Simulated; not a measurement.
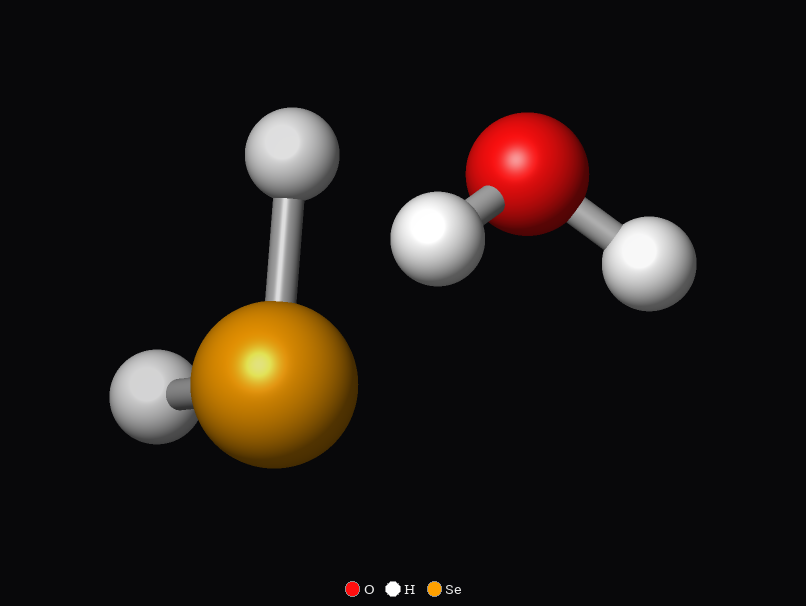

The picture comes from a calculation with the program.

The picture shows a molecular structure as a ball-and-stick model. Every bond is drawn as one stick, whatever its order.

Geometry: a pair of rigid molecules at a changed separation.

Identify the structure.

Formula H4OSe. Its SMILES string is `O.[SeH2]`. Judged by distances it falls into 2 fragments: H2O, H2Se. It has no ring. Coordination: 1 O bent; 1 Se bent.

Timing: the PBE-D4/def2-TZVPPD run behind this (6 atoms in its input) needed 1.6 s (wall time) on 2 threads of Arm Neoverse V1. The host was shared, and the program was a development build.
